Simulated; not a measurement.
## Electronic structure of F₂HOSi₂ (SMILES F[SiH](F)O[Si]) (doublet) in real space

Input file:

```
crystal:
  periodic: [false, false, false]
  atoms:
    - {symbol: F, position_ang: [-0.242340, 1.932849, -0.191367]}
    - {symbol: F, position_ang: [1.756857, 0.448893, 0.497836]}
    - {symbol: O, position_ang: [-0.623614, -0.655063, 0.103255]}
    - {symbol: Si, position_ang: [0.169748, 0.646020, 0.682315]}
    - {symbol: Si, position_ang: [-0.832358, -1.962817, -0.940692]}
    - {symbol: H, position_ang: [-0.136223, 0.882418, 2.097723]}
basis:
  gaussian: {orbitals: def2-TZVPD}
magnetization: {spin_polarized: true, initial_magnetization: 1}
hamiltonian: {xc: pbe0}
output: {forces: true, orbitals: {seedname: orbitals}}
```

Command:

```sh
dft run input.yaml --threads 1 --pin off --max-ram 2610MiB --events-out events.jsonl --progress --plain --runs-dir runs
```

Geometry: PBE0-D3(BJ)/pcseg-1.

The calculation used an electronic-structure code, isolated molecule in a Gaussian basis; Kohn-Sham density functional theory, functional PBE0.

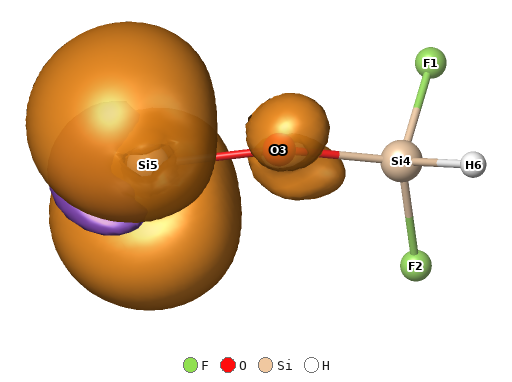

Figure 1. Isosurfaces of the spin density (α minus β) at +0.015 (orange) and −0.015 e/Å³ (purple), seen across its widest extent.

Q: Describe the spin distribution.

A: The unpaired spin (1 electron) lies mostly on Si5 (about 0.9), in electrons by Hirshfeld's partition.

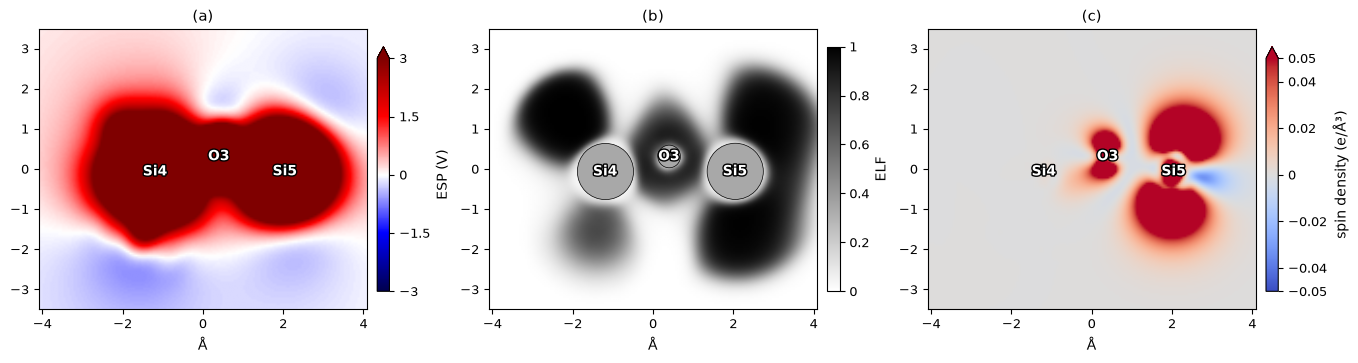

Figure 2. (a) molecular electrostatic potential; (b) ELF; (c) spin density on the plane of atoms Si4, O3 and Si5. Grey discs cover the atomic cores in the ELF map.

Q: Interpret the plot.

A:
- Atoms in the plane: O and Si.
- Si–O (1.63 Å): the ELF peaks at about 0.85 between the atoms; a shared but strongly polarised pair.
- Si–O (1.69 Å): the ELF peaks at about 0.85 between the atoms; a polar covalent bond.
- The ELF also peaks beside Si5 and O3, away from the bonds: non-bonding electrons, paired or unpaired.
- In this plane, outside the dense part of the molecule, the potential is most negative (−0.7 V) near F2, which lies off the plane.

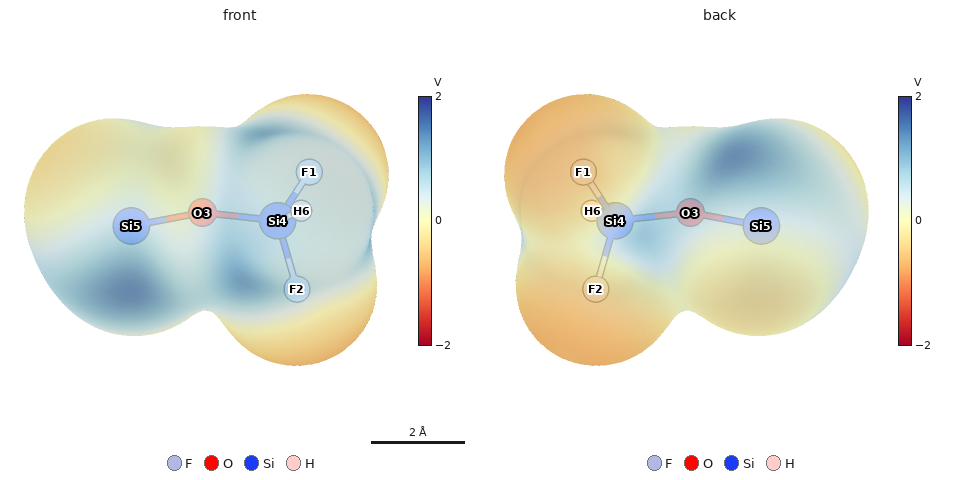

Figure 3. The molecular electrostatic potential painted on the density surface at 0.001 e/bohr³, seen from the front and from behind; red is negative and blue positive.

Q: Where is the surface potential most negative and most positive?

A: The most negative region (about −0.7 V) lies over F1 and F2, the most positive (about +1.5 V) over Si5.

Run time: the run behind this (6 atoms in its input) took 47 s of wall time on one thread of Intel Xeon 6975P-C (Granite Rapids). The host was shared, so the time is rough. The program was a development build.
